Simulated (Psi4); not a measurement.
Single-point calculation, with input and output: C3H8B

C3H8B, multiplicity 2, computed with CAM-B3LYP/def2-SVP, UKS (Psi4 1.11).

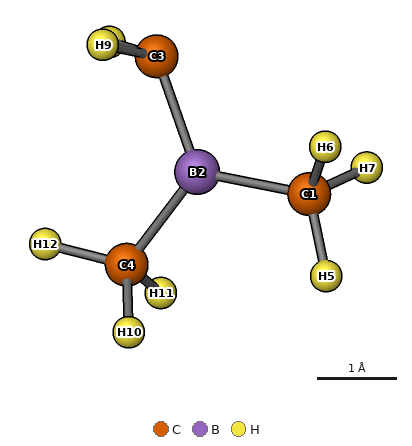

Figure 1. The input geometry (ball-and-stick view, seen at a tilt; atoms are numbered from 1 in the order of the input). Bond lengths as drawn: B–C 1.57 Å and C–H 1.09 to 1.10 Å.

Input file (c3h8b.in):
```
memory 1600 MB

molecule system {
  0 2
  C     -0.854410     1.203250    -0.526250
  B      0.009670    -0.001820    -0.012960
  C      1.025940     0.218020     1.160910
  C     -0.157970    -1.424520    -0.651290
  H     -1.389200     1.030580    -1.462480
  H     -0.260570     2.119020    -0.618160
  H     -1.603200     1.429680     0.246020
  H      1.086650    -0.636310     1.841660
  H      2.022550     0.291940     0.699870
  H     -0.238440    -1.389520    -1.742070
  H     -1.123710    -1.821720    -0.305050
  H      0.606590    -2.151600    -0.368790
  units angstrom
  symmetry c1
}

set {
  basis def2-SVP
  reference uks
}

energy_value, wavefunction = energy("cam-b3lyp", return_wfn=True)
print_variables()
```

Command:
```bash
psi4 -n 1 c3h8b.in c3h8b.out
```

The program's output:
```
Psi4 1.11 release

   => Loading Basis Set <=

    Name: DEF2-SVP
    Role: ORBITAL
    Keyword: BASIS

         ---------------------------------------------------------
                                   SCF
                              UKS Reference
                        1 Threads,   1525 MiB Core
         ---------------------------------------------------------

  ==> Geometry <==

    Molecular point group: c1
    Full point group: C1

    Geometry (in Angstrom), charge = 0, multiplicity = 2:

       Center              X                  Y                   Z               Mass
    ------------   -----------------  -----------------  -----------------  -----------------
         C           -0.842839902756     1.224963303924    -0.488760584038    12.000000000000
         B            0.021240097244     0.019893303924     0.024529415962    11.009305360000
         C            1.037510097244     0.239733303924     1.198399415962    12.000000000000
         C           -0.146399902756    -1.402806696076    -0.613800584038    12.000000000000
         H           -1.377629902756     1.052293303924    -1.424990584038     1.007825032230
         H           -0.248999902756     2.140733303924    -0.580670584038     1.007825032230
         H           -1.591629902756     1.451393303924     0.283509415962     1.007825032230
         H            1.098220097244    -0.614596696076     1.879149415962     1.007825032230
         H            2.034120097244     0.313653303924     0.737359415962     1.007825032230
         H           -0.226869902756    -1.367806696076    -1.704580584038     1.007825032230
         H           -1.112139902756    -1.800006696076    -0.267560584038     1.007825032230
         H            0.618160097244    -2.129886696076    -0.331300584038     1.007825032230

  Running in c1 symmetry.

  Rotational constants: A =      0.26488  B =      0.24499  C =      0.13647 [cm^-1]
  Rotational constants: A =   7940.75316  B =   7344.73101  C =   4091.23033 [MHz]
  Nuclear repulsion =  105.260320736970286

  Charge       = 0
  Multiplicity = 2
  Electrons    = 31
  Nalpha       = 16
  Nbeta        = 15

  ==> Algorithm <==

  SCF Algorithm Type is DF.
  DIIS enabled.
  MOM disabled.
  Fractional occupation disabled.
  Guess Type is SAD.
  Energy threshold   = 1.00e-06
  Density threshold  = 1.00e-06
  Integral threshold = 1.00e-12

  ==> Primary Basis <==

  Basis Set: DEF2-SVP
    Blend: DEF2-SVP
    Number of shells: 48
    Number of basis functions: 96
    Number of Cartesian functions: 100
    Spherical Harmonics?: true
    Max angular momentum: 2

  ==> DFT Potential <==

   => LibXC <=

    Version 7.1.2

   => Composite Functional: CAM-B3LYP <=

    CAM-B3LYP Hyb-GGA Exchange-Correlation Functional

    Deriv               =              1
    GGA                 =           TRUE
    Meta                =          FALSE

    Exchange Hybrid     =           TRUE
    MP2 Hybrid          =          FALSE

   => Exchange Functionals <=

    0.3500         Becke 88 [omega = 0.3300]
    0.4600   Short-range recipe for B88 functional - erf [omega = 0.3300]

   => Exact (HF) Exchange <=

    0.4600            HF,LR [omega = 0.3300]
    0.1900               HF

   => Correlation Functionals <=

    0.1900   Vosko, Wilk & Nusair (VWN5)
    0.8100   Lee, Yang & Parr

   => LibXC Density Thresholds  <==

    XC_HYB_GGA_XC_CAM_B3LYP:  1.00E-14

   => Molecular Quadrature <=

    Radial Scheme          =       TREUTLER
    Pruning Scheme         =           NONE
    Nuclear Scheme         =       TREUTLER

    Blocking Scheme        =         OCTREE
    BS radius alpha        =              1
    Pruning alpha          =              1
    Radial Points          =             75
    Spherical Points       =            302
    Total Points           =         257584
    Total Blocks           =           1984
    Max Points             =            256
    Max Functions          =             95
    Weights Tolerance      =       1.00E-15

   => Loading Basis Set <=

    Name: (DEF2-SVP AUX)
    Role: JKFIT
    Keyword: DF_BASIS_SCF

  ==> Integral Setup <==

  DFHelper Memory: AOs need 0.095 GiB; user supplied 0.525 GiB.
  SCF_SUBTYPE=INCORE selected. In-core MEM_DF algorithm will be used.
  Using in-core AOs.

  ==> MemDFJK: Density-Fitted J/K Matrices <==

    J tasked:                   Yes
    K tasked:                   Yes
    wK tasked:                  Yes
    Omega:                3.300E-01
    Memory [MiB]:               537
    Algorithm:                 Core
    Schwarz Cutoff:           1E-12
    Mask sparsity (%):       0.3689
    Fitting Condition:        1E-10

   => Auxiliary Basis Set <=

  Basis Set: (DEF2-SVP AUX)
    Blend: DEF2-UNIVERSAL-JKFIT
    Number of shells: 148
    Number of basis functions: 444
    Number of Cartesian functions: 516
    Spherical Harmonics?: true
    Max angular momentum: 4

  Cached 100.0% of DFT collocation blocks in 0.592 [GiB].

  Minimum eigenvalue in the overlap matrix is 4.4429338357E-03.
  Reciprocal condition number of the overlap matrix is 7.2786372815E-04.
    Using symmetric orthogonalization.

  ==> Pre-Iterations <==

  SCF Guess: Superposition of Atomic Densities via on-the-fly atomic UHF (no occupation information).

   -------------------------
    Irrep   Nso     Nmo
   -------------------------
     A         96      96
   -------------------------
    Total      96      96
   -------------------------

  ==> Iterations <==

                           Total Energy        Delta E     RMS |[F,P]|

   @DF-UKS iter SAD:  -142.81517423623913   -1.42815e+02   0.00000e+00
   @DF-UKS iter   1:  -143.37900643955419   -5.63832e-01   8.14472e-03 ADIIS/DIIS
   @DF-UKS iter   2:  -143.49778876038260   -1.18782e-01   6.54517e-03 ADIIS/DIIS
   @DF-UKS iter   3:  -143.71655136598122   -2.18763e-01   3.40389e-04 ADIIS/DIIS
   @DF-UKS iter   4:  -143.71721032240353   -6.58956e-04   1.93836e-04 ADIIS/DIIS
   @DF-UKS iter   5:  -143.71743340061155   -2.23078e-04   3.22338e-05 DIIS
   @DF-UKS iter   6:  -143.71744975047025   -1.63499e-05   1.07980e-05 DIIS
   @DF-UKS iter   7:  -143.71745178561821   -2.03515e-06   5.14469e-06 DIIS
   @DF-UKS iter   8:  -143.71745218917744   -4.03559e-07   1.80006e-06 DIIS
   @DF-UKS iter   9:  -143.71745222576044   -3.65830e-08   6.04088e-07 DIIS
  Energy and wave function converged.

  ==> Post-Iterations <==

   Electrons on quadrature grid:
      Nalpha   =   16.0000087387 ; deviation = 8.739e-06
      Nbeta    =   15.0000037549 ; deviation = 3.755e-06
      Ntotal   =   31.0000124935 ; deviation = 1.249e-05

   @Spin Contamination Metric:   2.974595265E-03
   @S^2 Expected:                7.500000000E-01
   @S^2 Observed:                7.529745953E-01
   @S   Expected:                5.000000000E-01
   @S   Observed:                5.000000000E-01

    Orbital Energies [Eh]
    ---------------------

    Alpha Occupied:

       1A    -10.251886     2A    -10.233041     3A    -10.225035
       4A     -6.819671     5A     -0.796483     6A     -0.748220
       7A     -0.739205     8A     -0.506958     9A     -0.484306
      10A     -0.482372    11A     -0.461616    12A     -0.446441
      13A     -0.442595    14A     -0.391298    15A     -0.371342
      16A     -0.297368

    Alpha Virtual:

      17A      0.040791    18A      0.094116    19A      0.149483
      20A      0.153696    21A      0.167898    22A      0.173852
      23A      0.187404    24A      0.195229    25A      0.205543
      26A      0.290370    27A      0.316214    28A      0.349792
      29A      0.372582    30A      0.429704    31A      0.440839
      32A      0.452906    33A      0.526368    34A      0.539291
      35A      0.568125    36A      0.623032    37A      0.633187
      38A      0.676751    39A      0.689837    40A      0.703602
      41A      0.714994    42A      0.724552    43A      0.732318
      44A      0.740302    45A      0.747659    46A      0.762234
      47A      0.763673    48A      0.778208    49A      0.787371
      50A      0.831071    51A      0.998228    52A      1.040132
      53A      1.063353    54A      1.080676    55A      1.296372
      56A      1.309441    57A      1.374991    58A      1.416834
      59A      1.435846    60A      1.516772    61A      1.547736
      62A      1.580684    63A      1.618205    64A      1.622623
      65A      1.699470    66A      1.734950    67A      1.809353
      68A      1.851096    69A      1.865841    70A      1.892300
      71A      1.898412    72A      1.974447    73A      1.984393
      74A      2.006198    75A      2.033147    76A      2.074775
      77A      2.103108    78A      2.158983    79A      2.220083
      80A      2.350133    81A      2.384301    82A      2.434900
      83A      2.445244    84A      2.511556    85A      2.549812
      86A      2.576450    87A      2.613172    88A      2.674867
      89A      2.781448    90A      2.830822    91A      2.865791
      92A      3.000234    93A      3.020505    94A      3.024854
      95A      3.059025    96A      3.100059

    Beta Occupied:

       1A    -10.237028     2A    -10.231985     3A    -10.224685
       4A     -6.819826     5A     -0.789653     6A     -0.746725
       7A     -0.709567     8A     -0.501905     9A     -0.481080
      10A     -0.478966    11A     -0.454348    12A     -0.443911
      13A     -0.437564    14A     -0.379059    15A     -0.362745

    Beta Virtual:

      16A     -0.023678    17A      0.046102    18A      0.095755
      19A      0.153209    20A      0.157410    21A      0.169949
      22A      0.175777    23A      0.191083    24A      0.197257
      25A      0.207475    26A      0.291824    27A      0.318848
      28A      0.363100    29A      0.377186    30A      0.434563
      31A      0.444855    32A      0.456701    33A      0.528124
      34A      0.546980    35A      0.599422    36A      0.636138
      37A      0.637909    38A      0.678804    39A      0.692309
      40A      0.708694    41A      0.722178    42A      0.730810
      43A      0.735013    44A      0.745263    45A      0.755807
      46A      0.765149    47A      0.766413    48A      0.789176
      49A      0.792698    50A      0.836737    51A      1.005438
      52A      1.041101    53A      1.064949    54A      1.091828
      55A      1.300415    56A      1.313293    57A      1.387332
      58A      1.421043    59A      1.441019    60A      1.518306
      61A      1.551955    62A      1.603583    63A      1.619557
      64A      1.625216    65A      1.702600    66A      1.737926
      67A      1.815741    68A      1.852403    69A      1.866404
      70A      1.896889    71A      1.898991    72A      1.976222
      73A      1.987585    74A      2.023220    75A      2.043627
      76A      2.080278    77A      2.105030    78A      2.170269
      79A      2.234536    80A      2.381785    81A      2.398742
      82A      2.439598    83A      2.461785    84A      2.518388
      85A      2.552442    86A      2.582320    87A      2.618936
      88A      2.679730    89A      2.783645    90A      2.834345
      91A      2.881317    92A      3.008870    93A      3.024152
      94A      3.026291    95A      3.065767    96A      3.102843

    Final Occupation by Irrep:
              A
    DOCC [    15 ]
    SOCC [     1 ]
    NA   [    16 ]
    NB   [    15 ]

  @DF-UKS Final Energy:  -143.71745222576044

   => Energetics <=

    Nuclear Repulsion Energy =            105.2603207369702858
    One-Electron Energy =                -399.7296474647754394
    Two-Electron Energy =                 167.3026239107223319
    DFT Exchange-Correlation Energy =     -16.5507494086776177
    Empirical Dispersion Energy =           0.0000000000000000
    VV10 Nonlocal Energy =                  0.0000000000000000
    Total Energy =                       -143.7174522257604394

  UHF NO Occupations:
  HONO-2 :   14  A 1.9996572
  HONO-1 :   15  A 1.9992664
  HONO-0 :   16  A 1.0000000
  LUNO+0 :   17  A 0.0007336
  LUNO+1 :   18  A 0.0003428
  LUNO+2 :   19  A 0.0002272
  LUNO+3 :   20  A 0.0001696

Computation Completed

Properties will be evaluated at   0.000000,   0.000000,   0.000000 [a0]

Properties computed using the SCF density matrix

 Multipole Moments:

 ------------------------------------------------------------------------------------
     Multipole            Electronic (a.u.)      Nuclear  (a.u.)        Total (a.u.)
 ------------------------------------------------------------------------------------

 L = 1.  Multiply by 2.5417464519 to convert [e a0] to [Debye]
 Dipole X            :          0.7483182           -0.7765773           -0.0282591
 Dipole Y            :          0.6972961           -0.9135268           -0.2162307
 Dipole Z            :          1.1902910           -1.3443665           -0.1540755
 Magnitude           :                                                    0.2670085

 ------------------------------------------------------------------------------------

	total time  =         22 seconds =       0.37 minutes

  Variable Map:
  ----------------------------------------------------------------------------
  "CURRENT ENERGY"              =>    -143.717452225760
  "CURRENT REFERENCE ENERGY"    =>    -143.717452225760
  "DD SOLVATION ENERGY"         =>       0.000000000000
  "DFT FUNCTIONAL TOTAL ENERGY" =>    -143.717452225760
  "DFT TOTAL ENERGY"            =>    -143.717452225760
  "DFT VV10 ENERGY"             =>       0.000000000000
  "DFT XC ENERGY"               =>     -16.550749408678
  "GRID ELECTRONS ALPHA"        =>      16.000008738679
  "GRID ELECTRONS BETA"         =>      15.000003754854
  "GRID ELECTRONS TOTAL"        =>      31.000012493533
  "NUCLEAR REPULSION ENERGY"    =>     105.260320736970
  "ONE-ELECTRON ENERGY"         =>    -399.729647464775
  "PCM POLARIZATION ENERGY"     =>       0.000000000000
  "PE ENERGY"                   =>       0.000000000000
  "SCF ITERATION ENERGY"        =>    -143.717452225760
  "SCF ITERATIONS"              =>       9.000000000000
  "SCF TOTAL ENERGY"            =>    -143.717452225760
  "TWO-ELECTRON ENERGY"         =>     167.302623910722
  "XC GRID RADIAL POINTS"       =>      75.000000000000
  "XC GRID SPHERICAL POINTS"    =>     302.000000000000
  "XC GRID TOTAL POINTS"        =>  257584.000000000000

  Array Variable Map:
  ----------------------------------------------------------------------------
  "CURRENT DIPOLE"              =>      -0.028259094112 ... -0.154075492676 1 by 3
  "SCF DIPOLE"                  =>      -0.028259094112 ... -0.154075492676 1 by 3
  "SCF TOTAL ENERGIES"          =>    -142.815174236239 ... -143.717452225760 1 by 10

    Psi4 run time: 0:00:21.95
```

Results in brief:

```csv
quantity,value
outcome,converged
total energy,−143.717452 hartree
basis functions,96
⟨S²⟩,0.753
dipole moment,0.68 D
hardware,"1 thread of Intel Xeon @ 2.50GHz (Skylake/Cascade Lake), 176 GiB of memory available, shared host"
wall time,25 s
peak memory,0.92 GiB
```
